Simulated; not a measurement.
# BSi₂H₇O₂: single-point calculation

- system: BSi₂H₇O₂
- method: RKS revPBE-d3bj/cc-pVTZ

The geometry comes from this level: PBE0-D4/def2-TZVP.

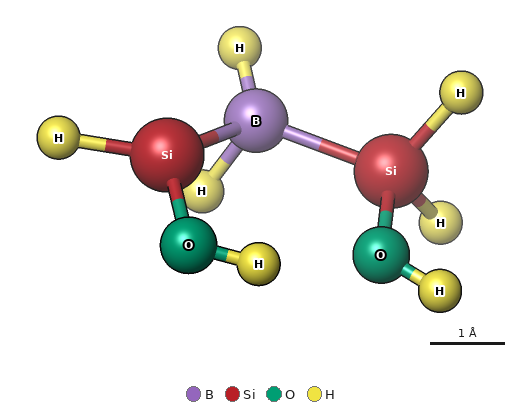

Fig. 1: The structure (ball-and-stick view, seen at a tilt). Bond lengths as drawn: B–H 1.20 to 1.28 Å, B–Si 1.88 to 1.98 Å, H–O 0.96 to 0.98 Å, H–Si 1.49 Å and O–Si 1.62 to 1.69 Å.

## The input
```yaml
crystal:
  periodic: [false, false, false]
  atoms:
    - {symbol: B, position_ang: [-1.190401, 0.036615, 0.470210]}
    - {symbol: Si, position_ang: [-1.083835, -0.410996, -1.350507]}
    - {symbol: O, position_ang: [0.291459, -0.273303, -2.188763]}
    - {symbol: Si, position_ang: [0.589850, 0.055371, 1.340840]}
    - {symbol: O, position_ang: [1.740765, 0.024158, 0.097515]}
    - {symbol: H, position_ang: [-1.339328, 1.118918, -0.197450]}
    - {symbol: H, position_ang: [-2.204829, -0.196487, 1.058531]}
    - {symbol: H, position_ang: [-2.163865, -0.446425, -2.372418]}
    - {symbol: H, position_ang: [1.055074, -0.189832, -1.579052]}
    - {symbol: H, position_ang: [0.826062, -1.133495, 2.213480]}
    - {symbol: H, position_ang: [0.896855, 1.249407, 2.184845]}
    - {symbol: H, position_ang: [2.659294, 0.110871, 0.356671]}
basis:
  gaussian: {orbitals: cc-pVTZ}
hamiltonian: {xc: {name: revPBE}, dispersion: d3bj}
scf: {lower_state_search: off}
multiplicity: 3
```

Launch command:
```bash
dft run in.yaml --threads 4 --pin off --events-out ev --progress --plain --max-ram 10444MiB
```

## Log
```
Error: YAML parse error: error: line 20 column 1: unknown field `multiplicity`, expected one of crystal, accuracy, basis, kpoints, hamiltonian, magnetization, projection, total_charge, correlation, batch, efield, external_charges, scf, relax, neb, saddle, md, ramp, phonons, dielectric, real_time, elastic, magnetic_configurations, gw, evaluate, workflow, output, checkpoint, execution
  --> <input>:20:1
   |
18 | hamiltonian: {xc: {name: revPBE}, dispersion: d3bj}
19 | scf: {lower_state_search: off}
20 | multiplicity: 3
   | ^ unknown field `multiplicity`, expected one of crystal, accuracy, basis, kpoints, hamiltonian, magnetization, projection, total_charge, correlation, batch, efield, external_charges, scf, relax, neb, saddle, md, ramp, phonons, dielectric, real_time, elastic, magnetic_configurations, gw, evaluate, workflow, output, checkpoint, execution
```

## What the run reported

| quantity | value |
| --- | --- |
| outcome | refused by the program |
| hardware | 4 threads of Arm Neoverse V1, 23 GiB of memory available, shared host |

This input holds a deliberate fault: key. The program refused the input: “YAML parse error: error: line 20 column 1: unknown field `multiplicity`, expected one of crystal, accuracy, basis, kpoints, hamiltonian, magnetization, projection, total_charge, correlation, batch, efield, external_charges, scf, relax, neb, saddle, md, ramp, phonons, dielectric, real_time, elastic, …”

Timing: the run behind this (12 atoms in its input) lasted 0.05 s of wall time on 4 threads of Arm Neoverse V1. The machine was shared with other jobs. The program was a development build.
